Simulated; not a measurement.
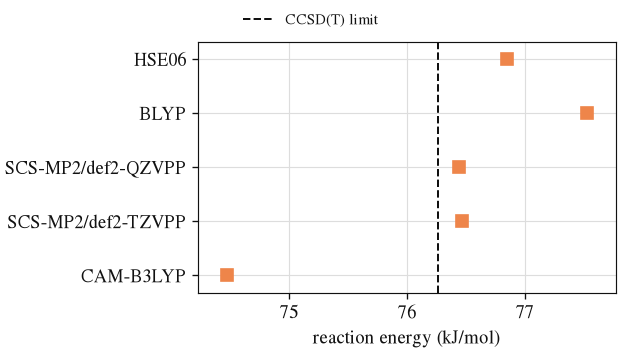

Electronic reaction energy of CH₇BSSi (BS[SiH2]C) → CH₇BSSi (BC[SiH2]S) (SMILES in brackets) at several levels (functionals in def2-TZVPP unless a basis is named), isolated molecules at PBE0-D4 triple-zeta geometries, minima by their frequencies, no zero-point or thermal terms. The line is frozen-core CCSD(T) at the basis limit (MP2 extrapolated from triple and quadruple zeta, plus CCSD(T) less MP2 in a smaller set). The distance of SCS-MP2/def2-QZVPP and SCS-MP2/def2-TZVPP to the limit includes basis error.

What range do the values span, the line included?

Answer. From 74.5 kJ/mol (CAM-B3LYP) to 77.5 kJ/mol (BLYP).

Which level comes closest to the line (CCSD(T) limit), and which misses most?

Answer. Closest SCS-MP2/def2-QZVPP (76.4 kJ/mol) and SCS-MP2/def2-TZVPP (76.5 kJ/mol), against 76.3 kJ/mol; farthest CAM-B3LYP (74.5 kJ/mol).

Caveats: one conformer of each flexible molecule.
